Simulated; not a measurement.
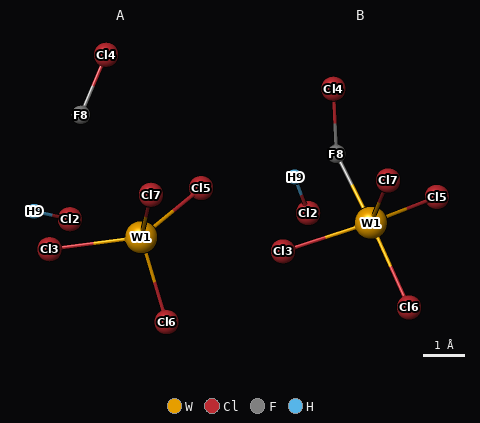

Two geometries of WHCl6F, drawn at one scale. One is the start of a relaxation, the other its converged end. A ball-and-stick model, seen from a free direction.

Method: RHF/def2-SVP. (no spin polarisation; force threshold 0.03 eV/Å; at most 50 steps)

> Which of the two is the end point?

Structure A is the relaxed one. The run was meant to prepare an end point of a later path (reaction) calculation, from a guessed geometry; whether the relaxed structure still is that end point isn't judged here. The energy falls by 22.4 kcal/mol in 27 accepted moves (30 points after the start). Largest force component: 3.8 eV/Å at the start, 0.028 eV/Å at the end. The line search rejected the trial steps at points 5, 20, 26 of the run, counted from 0. The forces were under the threshold at step 24 (counted from 0), but the run went on from there. The atom that moves furthest after the best rigid fit is F8 (1.08 Å). Largest moves by element: F 1.08 Å, H 1.02 Å, Cl 0.99 Å, W 0.54 Å. Some distances before and after: W1–F8 1.981 → 3.430 Å, W1–Cl4 3.443 → 4.657 Å, W1–Cl2 3.597 → 4.213 Å, Cl4–F8 1.707 → 1.619 Å. Bonds break, among them: W1–F8 (1.98 → 3.43 Å). Bond angles that change, for instance: Cl6–W1–Cl7 101.3° → 129.5°, Cl3–W1–Cl5 145.5° → 135.9°, Cl5–W1–Cl7 107.8° → 99.3°. Cost: 4.6 min on 4 threads of Arm Neoverse N1, with other jobs on the host, peak memory 0.68 GiB.

Limits of the set-up: Hartree-Fock leaves out electron correlation.
